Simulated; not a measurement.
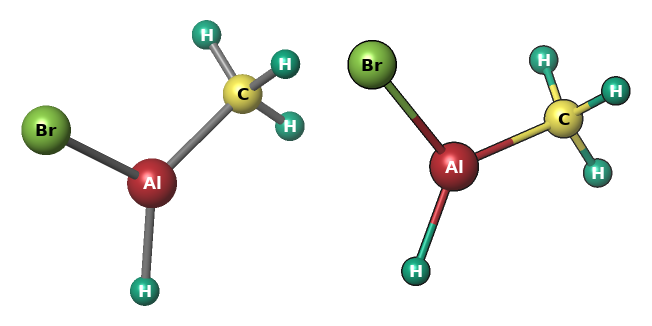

Both panels show the same species.

The geometry was computed by an optimisation with PBE0-D4/def2-TZVP.

Describe the molecule.

The molecule is CH4AlBr. This geometry has Cs symmetry. Coordination: 1 Al trigonal planar; 1 C tetrahedral.

More results for the same structure follow; atom numbers are the same in all pictures, views and colours differ.

### Shape

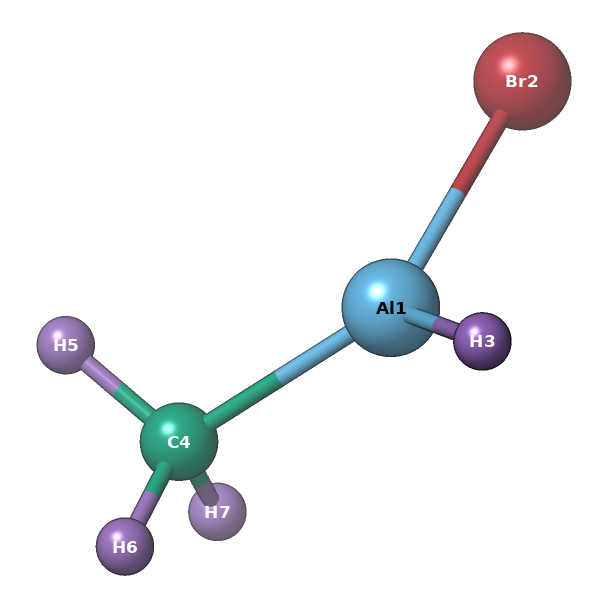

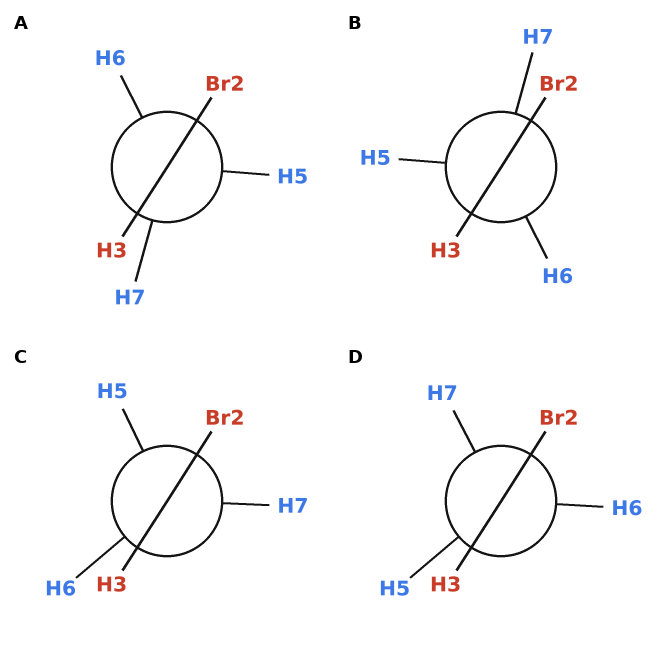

Distant atoms are faded towards the background colour. Bonds that would overlap in a projection are set slightly apart.

Question: Which Newman projection shows the view along Al1–C4, with Al1 in front?

Answer: C. The torsion angle Br2–Al1–C4–H5 is −58°, synclinal (gauche).

### Charges

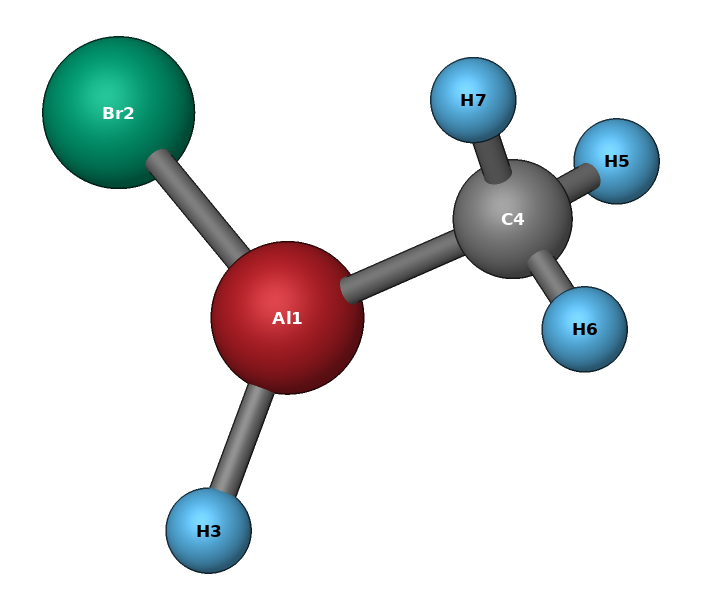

The questions are on Mulliken charges. Properties computed with RKS PBE0-D4/def2-TZVP.

Give the Mulliken charges atom by atom.

| atom | value (e) |
| --- | --- |
| Al1 | 0.51 |
| Br2 | −0.28 |
| H3 | −0.08 |
| C4 | −0.60 |
| H5 | 0.15 |
| H6 | 0.15 |
| H7 | 0.15 |

### Electronic properties

Method: RKS PBE0-D4/def2-TZVP.

Question: Give the dipole moment at this level.

Answer: 1.88 D.

Question: Give the dispersion correction at this level.

Answer: −9.6 kJ/mol.

### Vibrations

Harmonic vibrations computed with RKS PBE0-D4/def2-TZVP at a stationary point of the same level.

Question: List the wavenumbers.

Answer: 15 modes: 26, 149, 380, 391, 586, 663, 670, 750, 1220, 1437, 1438, 1950, 3041, 3118, 3135 cm⁻¹.

Mulliken values depend strongly on the basis set and can even reverse the polarity of a bond.

Wall times with 7 atoms in the input: PBE0-D4/def2-TZVP, 24 s; PBE0-D4/def2-TZVP vibrational analysis, 68 s. They ran on 2 threads (processor not recorded). The times give a sense of scale, and aren't a controlled comparison. The program was a development build.
